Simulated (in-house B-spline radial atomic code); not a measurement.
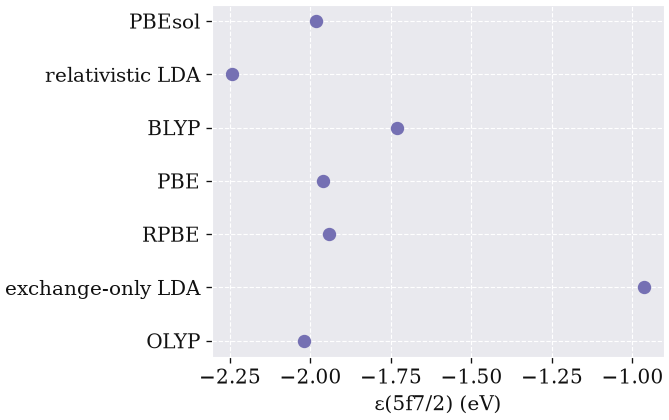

System: the neutral protactinium atom, configuration [Rn] 5f2 6d1 7s2 (open shells shared over both j by 2j + 1). All runs are Dirac and spherical, computed with an in-house B-spline radial code. The plot shows the eigenvalue (eV) of the 5f7/2 orbital by 7 methods.

> How much do the methods differ, and in which order?

The deepest is relativistic LDA (−2.24) and the shallowest exchange-only LDA (−0.965), a spread of 1.28 eV. In order (eV): relativistic LDA (−2.24), OLYP (−2.02), PBEsol (−1.98), PBE (−1.96), RPBE (−1.94), BLYP (−1.73), exchange-only LDA (−0.965).

Timing: 7 timed runs behind this took 3.6 to 4.1 s of wall time each (median 3.9 s), on one thread (processor not recorded).
